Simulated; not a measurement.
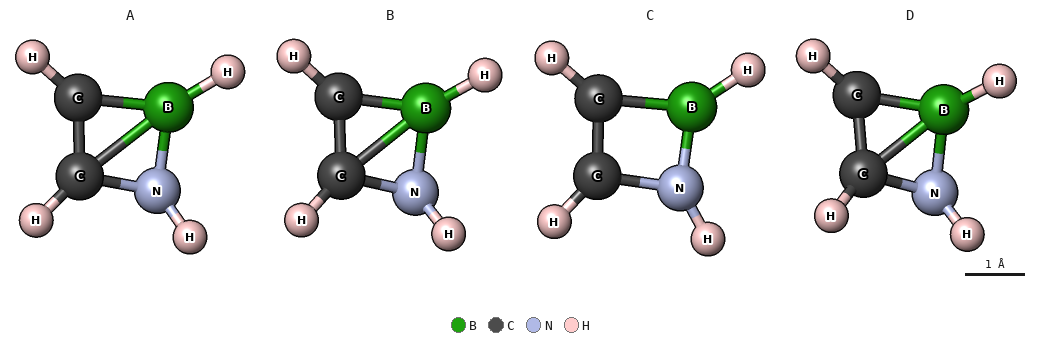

4 geometries from one relaxation of C$_{2}$H$_{4}$BN, in shuffled order. A ball-and-stick model, seen face on.

Theory: RKS PBE0-D4/def2-TZVP. Settings: force threshold 0.005 eV/Å; at most 200 steps.

> Put them in the order of the run, from the start to the converged end.

C, A, B, D. They are steps 0, 8, 9, 17, at +7.25 kcal/mol, +3.83 kcal/mol, +2.83 kcal/mol relative to the last. The energy falls by 7.25 kcal/mol in 15 accepted moves (17 points after the start). Largest force component: 1.4 eV/Å at the start, 0.003 eV/Å at the end. The line search rejected the trial steps at points 5, 13 of the run. The atom that moves furthest after the best rigid fit is an H atom (0.56 Å). Largest moves by element: H 0.56 Å, N 0.53 Å, C 0.28 Å, B 0.18 Å. Among the contacts that change: B–C 2.011 → 1.774 Å, B–C 1.620 → 1.513 Å, B–N 1.401 → 1.497 Å, C–N 1.452 → 1.420 Å. Among the angles between lasting bonds that change: B–N–H 143.4° → 119.1°, B–N–C 89.6° → 74.9°, C–N–H 127.0° → 115.6°.

Cost: the PBE0-D4/def2-TZVP relaxation behind this (8 atoms in its input) took 47 s of wall time on 2 threads of Arm Neoverse V1. Launch command: `dft run in.yaml --threads 2 --pin off --events-out ev --progress --plain --max-ram 4352MiB`. The host was shared with other jobs. The program was a development build.
